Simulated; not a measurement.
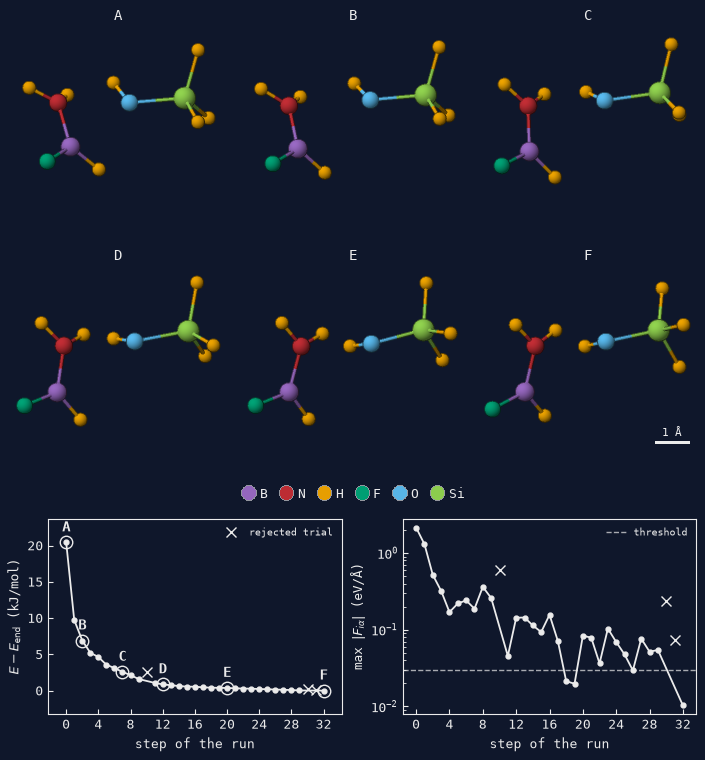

Frames of a relaxation of BSiNH$_{7}$OF, marked on the history of the run. A ball-and-stick model, seen at a tilt.

The run was meant to prepare an end point of a later path (reaction) calculation, from a guessed geometry; whether the relaxed structure still is that end point isn't judged here.

Theory: RHF/6-31G*. Settings: no spin polarisation; force threshold 0.03 eV/Å; at most 50 steps.

Question: What happens along the run?

Answer: Over 29 accepted moves (32 points after the start) the energy falls by 20.4 kJ/mol. Largest force component: 2.1 eV/Å at the start, 0.01 eV/Å at the end. The line search rejected the trial steps at points 10, 30, 31 of the run, counted from 0. The forces were under the threshold at step 18 (counted from 0), but the run went on from there. The largest move after the best rigid fit is that of an H atom, 1.20 Å. By element the largest moves are H 1.20 Å, F 1.10 Å, B 0.70 Å, O 0.63 Å, N 0.32 Å, Si 0.26 Å. Some distances before and after: B–N 1.478 → 1.403 Å, H–O 0.971 → 0.950 Å, O–Si 1.647 → 1.641 Å. Cost: 97 s on 1 thread of Arm Neoverse V1, with other jobs on the host, peak memory 0.17 GiB. From step 0 to 2: the F atom moves most (0.33 Å), energy −13.5 kJ/mol. From step 2 to 7: an H atom moves most (0.32 Å), energy −4.33 kJ/mol. From step 7 to 12: an H atom moves most (0.32 Å), energy −1.72 kJ/mol. From step 12 to 20: an H atom moves most (0.37 Å), energy −0.50 kJ/mol. From step 20 to 32: H atoms move most (0.32 Å), energy −0.37 kJ/mol.

```json
{"step": "0", "E − E(0), kJ/mol": "0.00", "largest force component, eV/Å": "2.1452", "note": ""}
{"step": "1", "E − E(0), kJ/mol": "-10.70", "largest force component, eV/Å": "1.3041", "note": ""}
{"step": "2", "E − E(0), kJ/mol": "-13.52", "largest force component, eV/Å": "0.5185", "note": ""}
{"step": "3", "E − E(0), kJ/mol": "-15.21", "largest force component, eV/Å": "0.3212", "note": ""}
{"step": "4", "E − E(0), kJ/mol": "-15.79", "largest force component, eV/Å": "0.1697", "note": ""}
{"step": "5", "E − E(0), kJ/mol": "-16.86", "largest force component, eV/Å": "0.2201", "note": ""}
{"step": "6", "E − E(0), kJ/mol": "-17.31", "largest force component, eV/Å": "0.2416", "note": ""}
{"step": "7", "E − E(0), kJ/mol": "-17.84", "largest force component, eV/Å": "0.1880", "note": ""}
{"step": "8", "E − E(0), kJ/mol": "-18.28", "largest force component, eV/Å": "0.3629", "note": ""}
{"step": "9", "E − E(0), kJ/mol": "-18.82", "largest force component, eV/Å": "0.2593", "note": ""}
{"step": "10", "E − E(0), kJ/mol": "-17.86", "largest force component, eV/Å": "0.5990", "note": "rejected"}
{"step": "11", "E − E(0), kJ/mol": "-19.36", "largest force component, eV/Å": "0.0456", "note": ""}
{"step": "12", "E − E(0), kJ/mol": "-19.56", "largest force component, eV/Å": "0.1434", "note": ""}
{"step": "13", "E − E(0), kJ/mol": "-19.68", "largest force component, eV/Å": "0.1445", "note": ""}
{"step": "15", "E − E(0), kJ/mol": "-19.87", "largest force component, eV/Å": "0.0935", "note": ""}
{"step": "16", "E − E(0), kJ/mol": "-19.88", "largest force component, eV/Å": "0.1569", "note": ""}
{"step": "17", "E − E(0), kJ/mol": "-19.97", "largest force component, eV/Å": "0.0714", "note": ""}
{"step": "18", "E − E(0), kJ/mol": "-20.01", "largest force component, eV/Å": "0.0214", "note": ""}
{"step": "19", "E − E(0), kJ/mol": "-20.05", "largest force component, eV/Å": "0.0198", "note": ""}
{"step": "20", "E − E(0), kJ/mol": "-20.06", "largest force component, eV/Å": "0.0836", "note": ""}
{"step": "22", "E − E(0), kJ/mol": "-20.14", "largest force component, eV/Å": "0.0365", "note": ""}
{"step": "23", "E − E(0), kJ/mol": "-20.16", "largest force component, eV/Å": "0.1034", "note": ""}
{"step": "24", "E − E(0), kJ/mol": "-20.20", "largest force component, eV/Å": "0.0691", "note": ""}
{"step": "25", "E − E(0), kJ/mol": "-20.23", "largest force component, eV/Å": "0.0477", "note": ""}
{"step": "26", "E − E(0), kJ/mol": "-20.28", "largest force component, eV/Å": "0.0295", "note": ""}
{"step": "27", "E − E(0), kJ/mol": "-20.31", "largest force component, eV/Å": "0.0767", "note": ""}
{"step": "29", "E − E(0), kJ/mol": "-20.40", "largest force component, eV/Å": "0.0545", "note": ""}
{"step": "30", "E − E(0), kJ/mol": "-20.21", "largest force component, eV/Å": "0.2346", "note": "rejected"}
{"step": "31", "E − E(0), kJ/mol": "-20.38", "largest force component, eV/Å": "0.0735", "note": "rejected"}
{"step": "32", "E − E(0), kJ/mol": "-20.42", "largest force component, eV/Å": "0.0103", "note": ""}
```

Limits of the set-up: the start holds two separate molecules, 2.3 Å apart at their closest, whose relative position is a soft coordinate and is computed without a dispersion correction; Hartree-Fock leaves out electron correlation.
